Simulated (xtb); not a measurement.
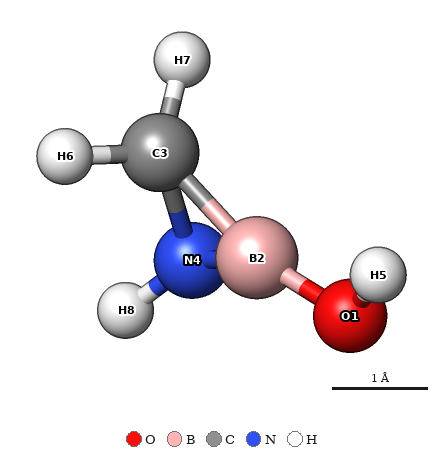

Fig. 1: The input geometry (ball-and-stick view, seen at a tilt; atoms are numbered from 1 in the order of the input). Bond lengths as drawn: B–C 1.53 Å, B–N 1.38 Å, B–O 1.35 Å, C–H 1.09 Å, C–N 1.51 Å, H–N 1.00 Å and H–O 0.96 Å.

# Run report: CH4BNO, frequency calculation

The run: frequency calculation of CH4BNO. Method and program: GFN1-xTB (xtb 6.7.1).

The geometry was optimised with GFN1-xTB.

## Output
```
* xtb version 6.7.1
   ID    Z sym.   atoms
    1    8 O      1
    2    5 B      2
    3    6 C      3
    4    7 N      4
    5    1 H      5-8

           -------------------------------------------------
          |                Calculation Setup                |
           -------------------------------------------------

          program call               : xtb --gfn 1 --hess --input xcontrol -- mol.xyz
          coordinate file            : mol.xyz
          omp threads                :                     1

           -------------------------------------------------
          |                 G F N 1 - x T B                 |
           -------------------------------------------------

      * Hamiltonian:
        H0-scaling (s, p, d)           1.850000    2.250000    2.000000
        zeta-weighting                 0.000000
      * Dispersion:
        s8                             2.400000
        a1                             0.630000
        a2                             5.000000
        s9                             0.000000
      * Repulsion:
        kExp                           1.500000
        rExp                           1.000000
      * Coulomb:
        alpha                          2.000000
        third order                    atomic
        anisotropic                    false
      * Halogen bond correction:
        rad-scale                      1.300000
        damping                        0.440000

          ...................................................
          :                      SETUP                      :
          :.................................................:
          :  # basis functions                  24          :
          :  # atomic orbitals                  24          :
          :  # shells                           16          :
          :  # electrons                        22          :
          :  # halogen bonds                     0          :
          :  max. iterations                   250          :
          :  Hamiltonian                  GFN1-xTB          :
          :  restarted?                      false          :
          :  GBSA solvation                  false          :
          :  PC potential                    false          :
          :  electronic temp.          300.0000000     K    :
          :  accuracy                    1.0000000          :
          :  -> integral cutoff          0.2500000E+02      :
          :  -> integral neglect         0.1000000E-07      :
          :  -> SCF convergence          0.1000000E-05 Eh   :
          :  -> wf. convergence          0.2000000E-04 e    :
          :  Broyden damping             0.4000000          :
          :  net charge                          0          :
          :  unpaired electrons                  0          :
          ...................................................

 iter      E             dE          RMSdq      gap      omega  full diag
   1    -13.6751303 -0.136751E+02  0.881E+00    6.81       0.0  T
   2    -13.7331146 -0.579843E-01  0.505E+00    5.97       1.0  T
   3    -13.7334632 -0.348653E-03  0.113E+00    5.80       1.0  T
   4    -13.7340995 -0.636298E-03  0.145E-01    5.93       1.0  T
   5    -13.7341725 -0.729652E-04  0.657E-02    5.86       1.0  T
   6    -13.7341880 -0.154719E-04  0.473E-02    5.91       1.0  T
   7    -13.7342047 -0.167288E-04  0.265E-03    5.89      13.4  T
   8    -13.7342047 -0.144254E-07  0.179E-03    5.89      19.8  T
   9    -13.7342047 -0.233851E-07  0.897E-05    5.89     394.1  T
  10    -13.7342047 -0.449845E-10  0.283E-05    5.89    1249.6  T

   *** convergence criteria satisfied after 10 iterations ***

         #    Occupation            Energy/Eh            Energy/eV
      -------------------------------------------------------------
         1        2.0000           -0.7849606             -21.3599
       ...           ...                  ...                  ...
         5        2.0000           -0.5749485             -15.6451
         6        2.0000           -0.5590376             -15.2122
         7        2.0000           -0.5473870             -14.8952
         8        2.0000           -0.5150725             -14.0158
         9        2.0000           -0.4612691             -12.5518
        10        2.0000           -0.4266688             -11.6102
        11        2.0000           -0.3907471             -10.6328 (HOMO)
        12                         -0.1743919              -4.7454 (LUMO)
        13                         -0.1330619              -3.6208
        14                         -0.0995908              -2.7100
        15                         -0.0803975              -2.1877
        16                         -0.0479569              -1.3050
       ...                                ...                  ...
        24                          1.0248231              27.8869
      -------------------------------------------------------------
                  HL-Gap            0.2163551 Eh            5.8873 eV
             Fermi-level           -0.2825695 Eh           -7.6891 eV

 SCC (total)                   0 d,  0 h,  0 min,  0.005 sec
 SCC setup                      ...        0 min,  0.000 sec (  1.697%)
 Dispersion                     ...        0 min,  0.000 sec (  0.724%)
 classical contributions        ...        0 min,  0.000 sec (  0.303%)
 integral evaluation            ...        0 min,  0.001 sec ( 23.722%)
 iterations                     ...        0 min,  0.001 sec ( 30.196%)
 molecular gradient             ...        0 min,  0.002 sec ( 40.931%)
 printout                       ...        0 min,  0.000 sec (  2.301%)

         :::::::::::::::::::::::::::::::::::::::::::::::::::::
         ::                     SUMMARY                     ::
         :::::::::::::::::::::::::::::::::::::::::::::::::::::
         :: total energy             -13.585673071290 Eh    ::
         :: gradient norm              0.000187731298 Eh/a0 ::
         :: HOMO-LUMO gap              5.887322316555 eV    ::
         ::.................................................::
         :: SCC energy               -13.734204719634 Eh    ::
         :: -> electrostatic           0.055673425904 Eh    ::
         :: repulsion energy           0.150217009326 Eh    ::
         :: dispersion energy         -0.001685360982 Eh    ::
         :: halogen bond corr.         0.000000000000 Eh    ::
         :: add. restraining           0.000000000000 Eh    ::
         :: total charge              -0.000000000000 e     ::
         :::::::::::::::::::::::::::::::::::::::::::::::::::::

           -------------------------------------------------
          |                Numerical Hessian                |
           -------------------------------------------------
step length          :   0.00500
SCC accuracy         :   0.30000
Hessian scale factor :   1.00000
frozen atoms in %    :   0.00000    0
RMS gradient         :   0.00019
estimated CPU  time      0.00 min

writing file <hessian>.

 projected vibrational frequencies (cm⁻¹)
eigval :       -0.00    -0.00    -0.00     0.00     0.00     0.00
eigval :      314.74   333.01   400.33   486.31   724.65   829.89
eigval :      885.32   925.28   970.61  1051.65  1101.13  1190.96
eigval :     1431.47  1670.40  3033.06  3064.07  3571.71  3699.12
           -------------------------------------------------
          |                Property Printout                |
           -------------------------------------------------

    * Orbital Energies and Occupations

         #    Occupation            Energy/Eh            Energy/eV
      -------------------------------------------------------------
         1        2.0000           -0.7849606             -21.3599
         2        2.0000           -0.7360145             -20.0280
         3        2.0000           -0.6442850             -17.5319
         4        2.0000           -0.6075261             -16.5316
         5        2.0000           -0.5749484             -15.6451
         6        2.0000           -0.5590376             -15.2122
         7        2.0000           -0.5473869             -14.8952
         8        2.0000           -0.5150724             -14.0158
         9        2.0000           -0.4612690             -12.5518
        10        2.0000           -0.4266688             -11.6102
        11        2.0000           -0.3907470             -10.6328 (HOMO)
        12                         -0.1743923              -4.7455 (LUMO)
        13                         -0.1330619              -3.6208
        14                         -0.0995907              -2.7100
        15                         -0.0803974              -2.1877
        16                         -0.0479569              -1.3050
        17                         -0.0426126              -1.1595
        18                          0.1423246               3.8728
        19                          0.2316690               6.3040
        20                          0.3351967               9.1212
        21                          0.3618203               9.8456
        22                          0.4149188              11.2905
       ...                                ...                  ...
        24                          1.0248227              27.8868
      -------------------------------------------------------------
                  HL-Gap            0.2163547 Eh            5.8873 eV
             Fermi-level           -0.2825697 Eh           -7.6891 eV

  Mulliken/CM5 charges         n(s)   n(p)   n(d)
     1O    -0.54599 -0.68180   1.676  4.870  0.000
     2B     0.47417  0.34635   0.784  1.741  0.000
     3C    -0.07154 -0.05266   1.011  3.061  0.000
     4N    -0.45415 -0.71969   1.454  4.000  0.000
     5H     0.35216  0.53515   0.648  0.000  0.000
     6H     0.01070  0.07509   0.989  0.000  0.000
     7H     0.01497  0.07961   0.985  0.000  0.000
     8H     0.21969  0.41796   0.780  0.000  0.000

Wiberg/Mayer (AO) data.
largest (>0.10) Wiberg bond orders for each atom

 ---------------------------------------------------------------------------
     #   Z sym  total        # sym  WBO       # sym  WBO       # sym  WBO
 ---------------------------------------------------------------------------
     1   8 O    2.107 --     2 B    1.148     5 H    0.858
     2   5 B    3.342 --     4 N    1.232     1 O    1.148     3 C    0.924
     3   6 C    3.858 --     7 H    0.980     6 H    0.978     2 B    0.924
                             4 N    0.914
     4   7 N    3.165 --     2 B    1.232     3 C    0.914     8 H    0.914
     5   1 H    0.889 --     1 O    0.858
     6   1 H    1.006 --     3 C    0.978
     7   1 H    1.017 --     3 C    0.980
     8   1 H    0.955 --     4 N    0.914
 ---------------------------------------------------------------------------

Topologies differ in total number of bonds
Writing topology from bond orders to xtbtopo.mol

 dipole moment from electron density (au)
     X       Y       Z
   0.6341   0.4916  -0.2533  total (Debye):    2.139

           -------------------------------------------------
          |               Frequency Printout                |
           -------------------------------------------------
 projected vibrational frequencies (cm⁻¹)
eigval :       -0.00    -0.00    -0.00     0.00     0.00     0.00
eigval :      314.74   333.01   400.33   486.31   724.65   829.89
eigval :      885.32   925.28   970.61  1051.65  1101.13  1190.96
eigval :     1431.47  1670.40  3033.06  3064.07  3571.71  3699.12
 reduced masses (amu)
   1: 11.19   2: 10.05   3: 13.44   4: 13.54   5: 12.00   6: 11.47   7:  7.64   8:  9.69
   9:  5.72  10:  2.63  11: 13.15  12:  3.44  13:  4.15  14:  2.89  15:  5.68  16: 11.42
  17:  3.13  18:  8.49  19:  2.20  20: 11.26  21:  1.55  22:  2.03  23:  1.95  24:  1.88
 IR intensities (km·mol⁻¹)
   1:  4.87   2:  3.61   3:  0.69   4:  0.59   5:  0.94   6:  0.34   7: 42.28   8: 48.20
   9:310.13  10:218.12  11:  4.10  12: 35.72  13: 43.30  14:139.25  15:148.88  16:178.09
  17: 25.11  18: 60.48  19:  4.39  20:541.05  21: 25.30  22: 23.35  23:  9.66  24: 70.16
Molecule has no symmetry elements
It seems to be the C1 point group
 Raman intensities (Ä⁴*amu⁻¹)
   1:  0.00   2:  0.00   3:  0.00   4:  0.00   5:  0.00   6:  0.00   7:  0.00   8:  0.00
   9:  0.00  10:  0.00  11:  0.00  12:  0.00  13:  0.00  14:  0.00  15:  0.00  16:  0.00
  17:  0.00  18:  0.00  19:  0.00  20:  0.00  21:  0.00  22:  0.00  23:  0.00  24:  0.00
 output can be read by thermo (or use thermo option).
 writing <g98.out> molden fake output.
 recommended (thermochemical) frequency scaling factor: 1.0
           -------------------------------------------------
          |             Thermodynamic Functions             |
           -------------------------------------------------

c1  symmetry found (for desy threshold:  0.10E-03) used in thermo

          ...................................................
          :                      SETUP                      :
          :.................................................:
          :  # frequencies                          18      :
          :  # imaginary freq.                       0      :
          :  linear?                             false      :
          :  only rotor calc.                    false      :
          :  symmetry                               c1      :
          :  rotational number                       1      :
          :  scaling factor                  1.0000000      :
          :  rotor cutoff                   50.0000000 cm⁻¹ :
          :  imag. cutoff                  -20.0000000 cm⁻¹ :
          :.................................................:

    mode    ω/cm⁻¹     T·S(HO)/kcal·mol⁻¹    T·S(FR)/kcal·mol⁻¹   T·S(vib)
   ------------------------------------------------------------------------
   ------------------------------------------------------------------------

   temp. (K)  partition function   enthalpy   heat capacity  entropy
                                   cal/mol     cal/K/mol   cal/K/mol   J/K/mol
 298.15  VIB   2.29                 1084.376      9.737      5.283
         ROT  0.314E+05              888.752      2.981     23.560
         INT  0.719E+05             1973.129     12.718     28.843
         TR   0.415E+27             1481.254      4.968     38.018
         TOT                        3454.3828    17.6863    66.8608   279.7456

       T/K    H(0)-H(T)+PV         H(T)/Eh          T*S/Eh         G(T)/Eh
   ------------------------------------------------------------------------
    298.15    0.550491E-02    0.640167E-01    0.317677E-01    0.322490E-01
   ------------------------------------------------------------------------

         :::::::::::::::::::::::::::::::::::::::::::::::::::::
         ::                  THERMODYNAMIC                  ::
         :::::::::::::::::::::::::::::::::::::::::::::::::::::
         :: total free energy         -13.553424091594 Eh   ::
         ::.................................................::
         :: total energy              -13.585673071295 Eh   ::
         :: zero point energy           0.058511796595 Eh   ::
         :: G(RRHO) w/o ZPVE           -0.026262816894 Eh   ::
         :: G(RRHO) contrib.            0.032248979701 Eh   ::
         :::::::::::::::::::::::::::::::::::::::::::::::::::::

           -------------------------------------------------
          | TOTAL ENERGY              -13.585673071295 Eh   |
          | TOTAL ENTHALPY            -13.521656365380 Eh   |
          | TOTAL FREE ENERGY         -13.553424091594 Eh   |
          | GRADIENT NORM               0.000187600988 Eh/α |
          | HOMO-LUMO GAP               5.887311061238 eV   |
           -------------------------------------------------

------------------------------------------------------------------------
------------------------------------------------------------------------
 total:
 *  cpu-time:     0 d,  0 h,  0 min,  0.202 sec
 * ratio c/w:     1.000 speedup
 SCF:
 *  cpu-time:     0 d,  0 h,  0 min,  0.005 sec
 * ratio c/w:     1.000 speedup
 analytical hessian:
 *  cpu-time:     0 d,  0 h,  0 min,  0.191 sec
 * ratio c/w:     1.000 speedup
```

## File vibspectrum
```
$vibrational spectrum
#  mode     symmetry     wave number   IR intensity    selection rules
#                         cm**(-1)      (km*mol⁻¹)        IR
     1                      -0.00         0.00000          -
     2                      -0.00         0.00000          -
     3                      -0.00         0.00000          -
     4                       0.00         0.00000          -
     5                       0.00         0.00000          -
     6                       0.00         0.00000          -
     7        a            314.74        42.28389         YES
     8        a            333.01        48.19816         YES
     9        a            400.33       310.13042         YES
    10        a            486.31       218.11606         YES
    11        a            724.65         4.10030         YES
    12        a            829.89        35.72288         YES
    13        a            885.32        43.29984         YES
    14        a            925.28       139.24806         YES
    15        a            970.61       148.88498         YES
    16        a           1051.65       178.08665         YES
    17        a           1101.13        25.11228         YES
    18        a           1190.96        60.48322         YES
    19        a           1431.47         4.39480         YES
    20        a           1670.40       541.04818         YES
    21        a           3033.06        25.29860         YES
    22        a           3064.07        23.34510         YES
    23        a           3571.71         9.65549         YES
    24        a           3699.12        70.15873         YES
$end
```

## Standard error
```
normal termination of xtb
```

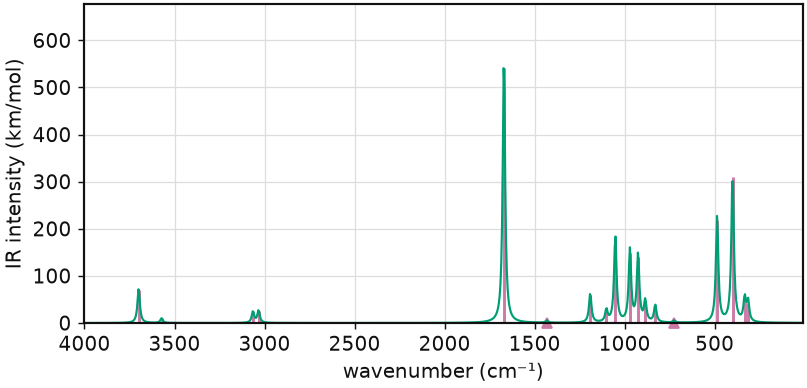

Fig. 2: Harmonic infrared spectrum, unscaled: sticks (degenerate modes added up, dark ones marked on the axis) with a Lorentzian envelope of 16 cm⁻¹ full width, scaled to the tallest stick. 18 modes from 315 to 3699 cm⁻¹, none imaginary. The strongest line is at 1670 cm⁻¹ (541 km/mol).

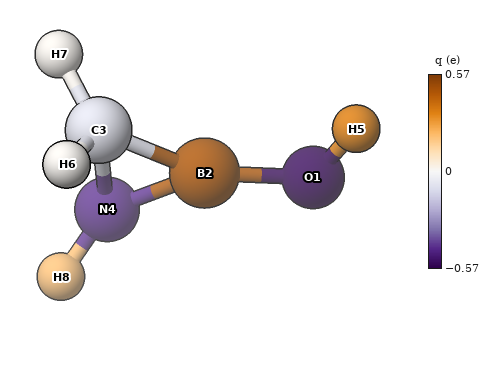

Fig. 3: Mulliken charges, as the colour of each atom (ball-and-stick view, seen at a tilt; atoms are numbered from 1 in the order of the input). By element: O −0.55, B +0.47, C −0.07, N −0.45 and H +0.01 to +0.35 e.

This output came from the following input.

## Input file (mol.xyz)
```
8

O     -1.26791100     0.92139500    -1.14702600
B     -0.44975900     0.20298000    -0.35735400
C      0.72222400    -0.00425600     0.60385700
N     -0.30363600    -1.04117500     0.22593500
H     -1.08285900     1.85988600    -1.21574800
H      1.72813200    -0.19314300     0.22988200
H      0.70957200     0.23813400     1.66412900
H     -0.05577400    -1.98383100    -0.00368400
```

## File xcontrol
```
$symmetry
   desy=0.0001
$end
```

Launch command:
```bash
xtb --gfn 1 --hess --input xcontrol -- mol.xyz | tee run.log
```

## Results in brief

| quantity | value |
| --- | --- |
| outcome | converged |
| electrons treated | 22 |
| total energy | −13.585673 hartree |
| dispersion energy | −0.001685 hartree |
| basis functions | 24 |
| HOMO | −10.63 eV |
| LUMO | −4.75 eV |
| zero-point energy | 0.058512 hartree |
| dipole moment | 2.14 D |
| wavenumbers, lowest and highest | 315 and 3699 cm⁻¹ |
| hardware | 1 thread of Intel Xeon @ 2.70GHz, 189 GiB of memory available, shared host |
| peak memory | 0.072 GiB |

## Notes

Settings chosen away from the usual ones: method = gfn1-xtb; task = frequencies; x = {"symmetry_threshold": 0.0001}; geo = {"prev": "A"}.
